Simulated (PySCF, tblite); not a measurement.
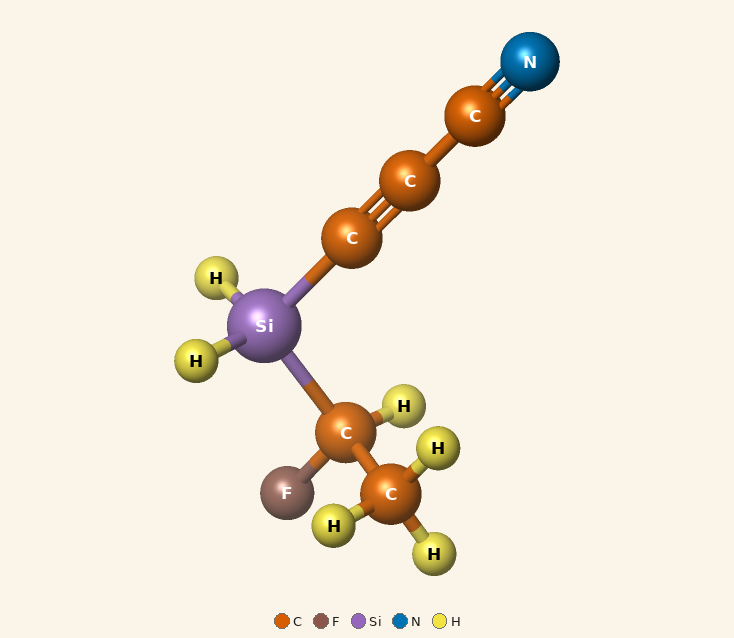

Ball-and-stick drawing of a structure.

The geometry was computed by an optimisation with GFN2-xTB. A GFN2-xTB frequency run at this geometry shows a minimum.

Description:

It has 14 atoms: 5 carbon, 6 hydrogen, 1 fluorine, 1 nitrogen and 1 silicon (C5H6FNSi). Its SMILES string is `C[C@@H](F)[SiH2]C#CC#N`. It has no ring. Among its groups: nitrile, alkyne, C–F bond, Si–H bond. The point group is C1. Coordination: 2 C tetrahedral; 1 Si tetrahedral; 3 C linear.

The parts below concern this one geometry. Atoms keep their numbers from picture to picture.

**Shape**

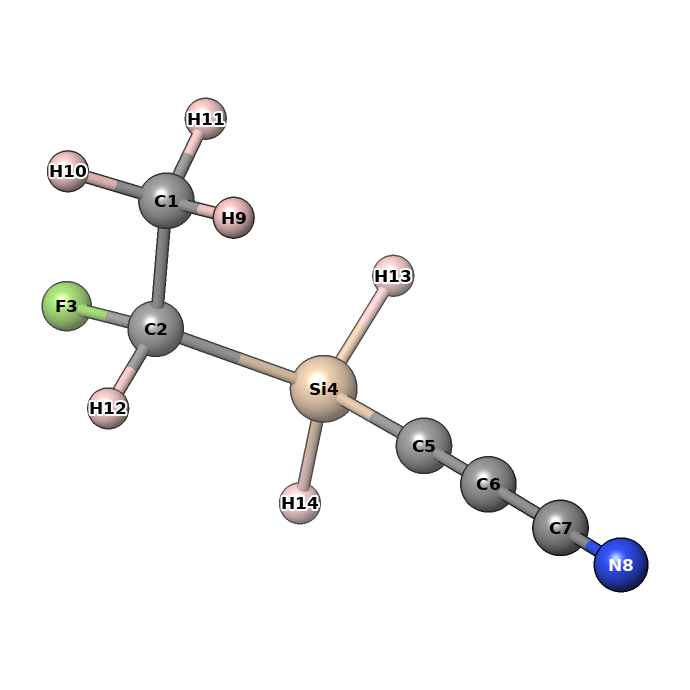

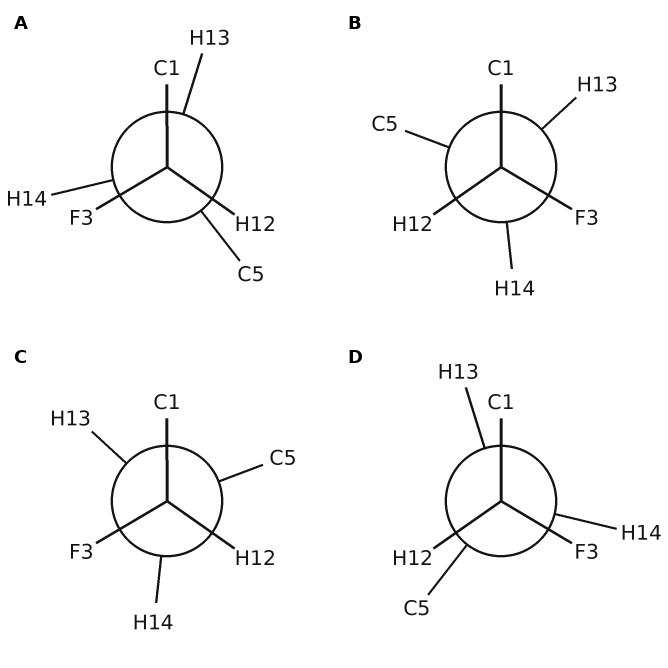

Atoms fade into the background with distance from the viewer. Bonds that would overlap in a projection are set slightly apart. A GFN2-xTB frequency run at this geometry shows a minimum.

Question: Which Newman projection shows the view along C2–Si4, with C2 in front?

Answer: C. The torsion angle F3–C2–Si4–C5 is −170°, antiperiplanar (anti).

**Electronic properties**

A GFN2-xTB frequency run at this geometry shows a minimum. Properties computed with B3LYP/def2-SVPD, gas phase (PySCF 2.14.0). Excitations: vertical, linear response.

Question: Give the mean static polarisability at this level.

Answer: 96.4 bohr³.

Question: What is the lowest vertical singlet excitation?

Answer: 4.86 eV.

Question: Estimate the dipole moment.

Answer: 2.65 D.

Question: Give the brightest of the 8 lowest singlets at this level.

Answer: 7.26 eV.

**NMR shielding**

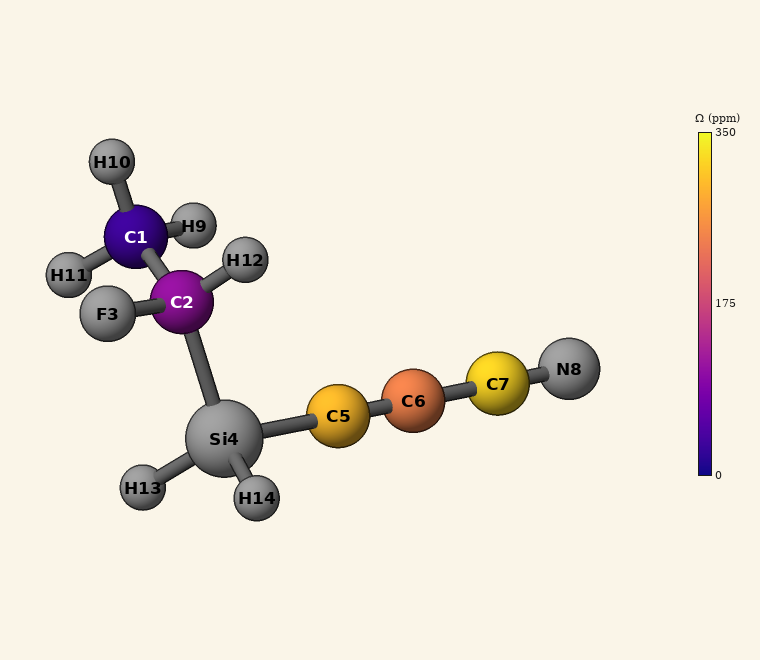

The C atoms are coloured by the span of their shielding tensor. A GFN2-xTB frequency run at this geometry shows a minimum. Level of theory: GIAO PBE0/pcSseg-1 NMR shielding, non-relativistic, gas phase (PySCF 2.14.0). Principal shieldings σ11 ≤ σ22 ≤ σ33, span Ω = σ33 − σ11, skew κ = 3(σiso − σ22)/Ω.

Give the shielding tensors of the C atoms.

```csv
atom,σ11,σ22,σ33,σiso,Ω,κ
C1,149.6,162.0,183.6,165.1,34.0,0.27
C2,54.1,74.5,166.0,98.2,112.0,0.64
C5,−4.1,0.5,294.0,96.8,298.2,0.97
C6,15.0,16.2,258.6,96.6,243.6,0.99
C7,−30.9,−30.8,289.4,75.9,320.3,1.00
```

Shieldings and span in ppm.

**Bond orders**

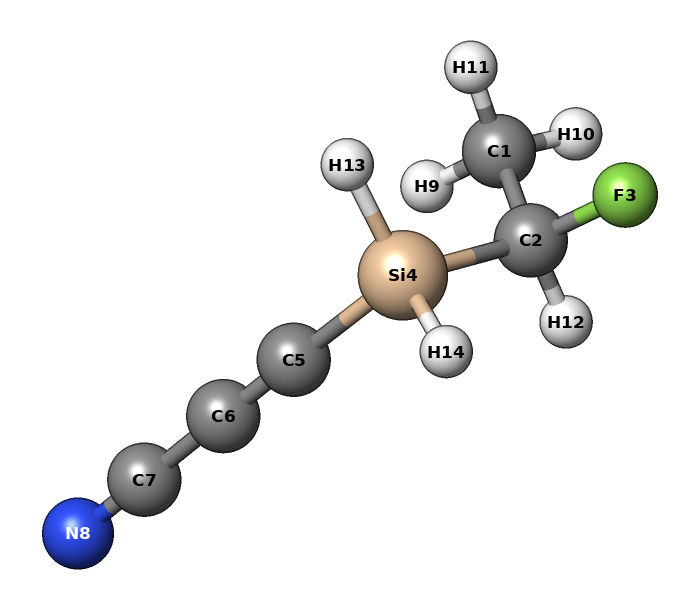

Every bond is drawn as one stick. A GFN2-xTB frequency run at this geometry shows a minimum. Level of theory: PBE0/pcSseg-1 (PySCF 2.14.0).

List the Mayer bond orders of C1–C2, C1–H9, C1–H10, C1–H11, C2–F3, C2–Si4, C2–H12, Si4–C5, Si4–H13, Si4–H14, C5–C6, C6–C7, C7–N8.

```tsv
bond	Mayer order	length (Å)
C1–C2	1.04	1.520
C1–H9	0.95	1.087
C1–H10	0.96	1.089
C1–H11	0.96	1.088
C2–F3	0.83	1.394
C2–Si4	0.87	1.928
C2–H12	0.93	1.098
Si4–C5	0.93	1.854
Si4–H13	0.95	1.463
Si4–H14	0.95	1.462
C5–C6	2.15	1.213
C6–C7	1.10	1.364
C7–N8	2.87	1.149
```

**Charges**

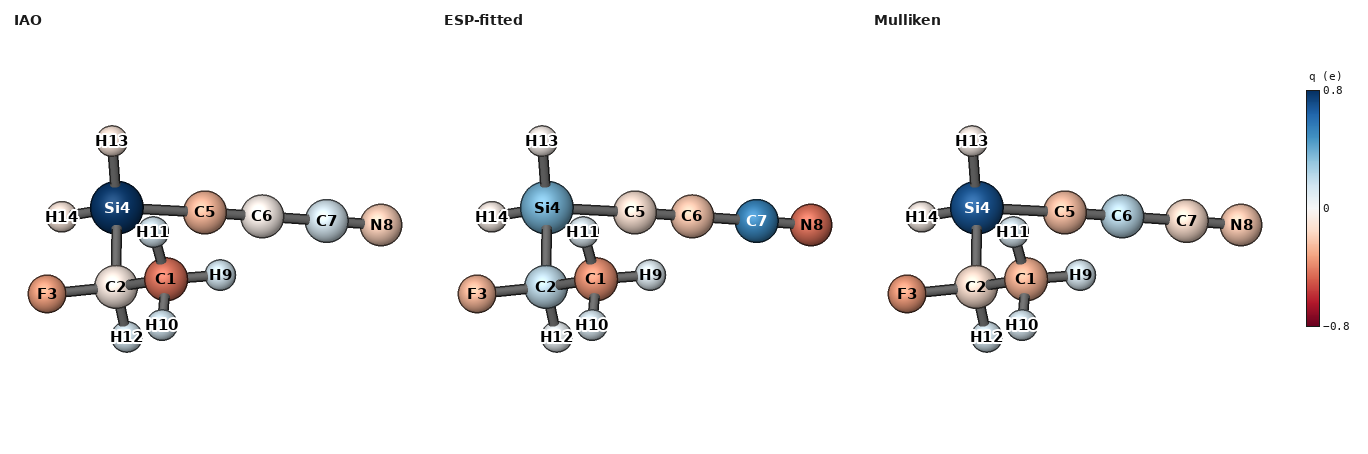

Atomic charges of one calculation by 3 schemes, on one colour scale. A GFN2-xTB frequency run at this geometry shows a minimum. Level of theory: PBE0/pcSseg-1 (PySCF 2.14.0).

Question: On which atom do the schemes disagree most?

Answer: On C7 (from −0.13 to 0.53 e).

List the charges (e), one line for each set of equivalent atoms.

```tsv
atom	IAO	ESP-fitted	Mulliken
C1	−0.43	−0.36	−0.28
C2	−0.07	0.20	−0.13
F3	−0.33	−0.27	−0.34
Si4	0.77	0.38	0.69
C5	−0.26	−0.12	−0.24
C6	−0.05	−0.22	0.22
C7	0.14	0.53	−0.13
N8	−0.19	−0.44	−0.21
H9	0.15	0.10	0.13
H10	0.16	0.13	0.14
H11	0.15	0.11	0.13
H12	0.15	0.05	0.14
H13	−0.10	−0.04	−0.06
H14	−0.09	−0.06	−0.05
```

Mulliken values depend strongly on the basis set and can even reverse the polarity of a bond. The geometry is semi-empirical. Around Si such bond lengths and angles can be off by a tenth of an ångström or more and by several degrees, and values that hang on the shape move with them.

Wall times with 14 atoms in the input: PBE0/pcSseg-1 NMR shielding in PySCF, 56 s; TDDFT B3LYP/def2-SVPD in PySCF, 81 s. They ran on one thread of Arm Neoverse N1. The times give a sense of scale, and aren't a controlled comparison. The hosts were shared with other jobs.
